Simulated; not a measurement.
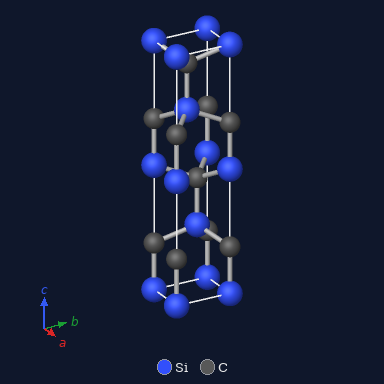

System: SiC, space group P6_3mc (No. 186) (cell built by us, not taken from a database). The picture shows the cell.

Input file:
```
crystal:
  lattice:
    - [3.077555033, 0.0, 0.0]
    - [-1.5387775165, 2.6652408402, 0.0]
    - [0.0, 0.0, 10.0767227861]
  atoms:
    - { symbol: Si, position: [0.0, 0.0, -0.0001405667] }
    - { symbol: Si, position: [0.3333333333, 0.6666666667, 0.2499083817] }
    - { symbol: Si, position: [0.0, 0.0, 0.4998594333] }
    - { symbol: Si, position: [0.6666666667, 0.3333333333, 0.7499083817] }
    - { symbol: C, position: [0.0, 0.0, 0.1872833963] }
    - { symbol: C, position: [0.3333333333, 0.6666666667, 0.4379487887] }
    - { symbol: C, position: [0.0, 0.0, 0.6872833963] }
    - { symbol: C, position: [0.6666666667, 0.3333333333, 0.9379487887] }
kpoints:
  mp_grid: { grid: [9, 9, 2] }
hamiltonian:
  xc: r2scan
scf:
  occupations: { method: fixed }
dielectric: {}
```

Command:
```bash
dft run input.yaml --threads 2 --pin off --max-ram 20275MiB --backend cpu --events-out ev --progress --plain --runs-dir out
```

Method: Born effective charges by linear response at the zone centre, in units of the proton charge, Cartesian axes of the given cell; DFT, r2SCAN, plane waves, PAW. Level: r2SCAN, no spin polarisation.

- periodic directions: 3
- potentials: PAW
- wave cutoff: 500 eV
- k mesh: 9×9×2

Predict the mean Born effective charge of each atom. The cases: Si 1; Si 2; Si 3; Si 4; C 1; C 2; C 3; C 4.

Si 1 and Si 3 share the largest size, 2.78 e, and the charges add up to 0.00 e. Si 1 and Si 3 are equally anisotropic; for Si 1: its diagonal components run from 2.70 to 2.93 e.

| atom | mean Born effective charge (e) | Born charge xx (e) | Born charge zz (e) |
| --- | --- | --- | --- |
| Si 1 | 2.78 | 2.703 | 2.930 |
| Si 2 | 2.68 | 2.697 | 2.651 |
| Si 3 | 2.78 | 2.703 | 2.930 |
| Si 4 | 2.68 | 2.697 | 2.651 |
| C 1 | −2.73 | −2.682 | −2.822 |
| C 2 | −2.73 | −2.719 | −2.758 |
| C 3 | −2.73 | −2.682 | −2.822 |
| C 4 | −2.73 | −2.719 | −2.758 |

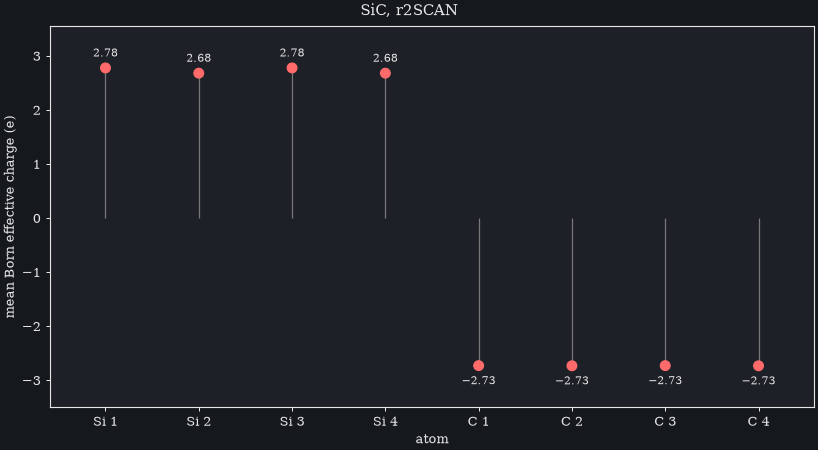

Timing: the run behind this (8 atoms in its input) took 69 s (wall time) on 2 threads of AMD EPYC 7R13 (Zen 3), with a peak memory of 1.5 GiB. The host was shared, and the program was a development build.
